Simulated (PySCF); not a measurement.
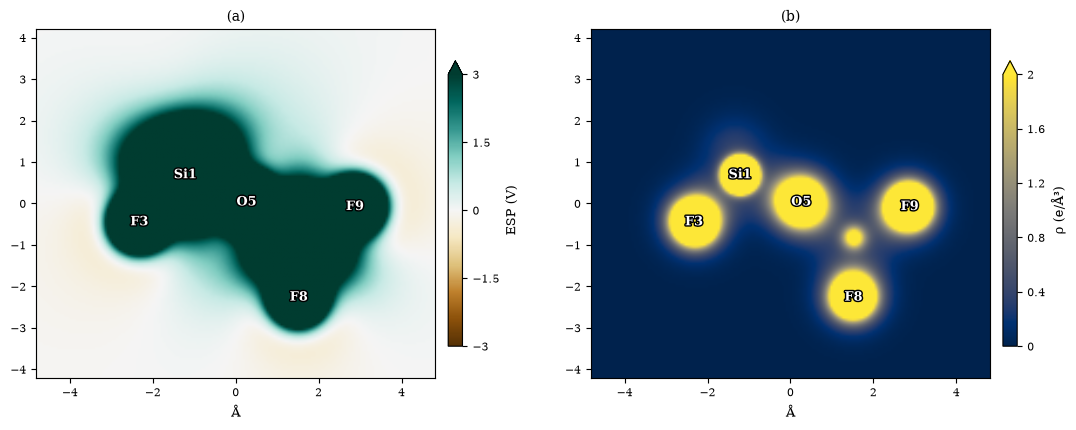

The picture shows: F$_{6}$OSi$_{2}$ ((F3Si)2O). (a) electrostatic potential; (b) electron density on the plane of atoms F3, Si1 and O5.

Geometry: PBE0-D3(BJ)/def2-SVP.

The calculation used PySCF 2.14.0, wB97X-D/def2-SVPD, SCF density, gas phase.

The calculation's input:

```
{"job": {"kind": "uv", "xc": "wB97X-D", "basis": "def2-SVPD", "ip": false, "nstates": 10}, "charge": 0, "multiplicity": 1}
Si     1.007182    -1.233844     0.222689
F      1.897273    -0.798496     1.465698
F      1.918115    -1.257921    -1.079626
F      0.438312    -2.694189     0.479459
O     -0.219872    -0.199502     0.025043
Si    -1.022562     1.181661    -0.222948
F     -0.129361     2.424084     0.209077
F     -1.397695     1.326911    -1.760144
F     -2.358652     1.181856     0.635092
```

Run with:

```sh
OMP_NUM_THREADS=1 python probes_run.py task.json out
```

**Read the bonding off the picture.**

The section cuts through Si, F and O sites. Si–F (1.59 Å): the density is about 1.1 e/Å³ at the midpoint. Si–O (1.62 Å): ρ at the midpoint is about 1.2 e/Å³. Outside the dense part of the molecule the potential is most negative (−0.3 V) near F9.

Time and hardware: the TDDFT wB97X-D/def2-SVPD run behind this (9 atoms in its input) needed 74 s (wall time) on one thread of Arm Neoverse V1, with a peak memory of 0.95 GiB. The host was shared with other jobs, which can slow a run.
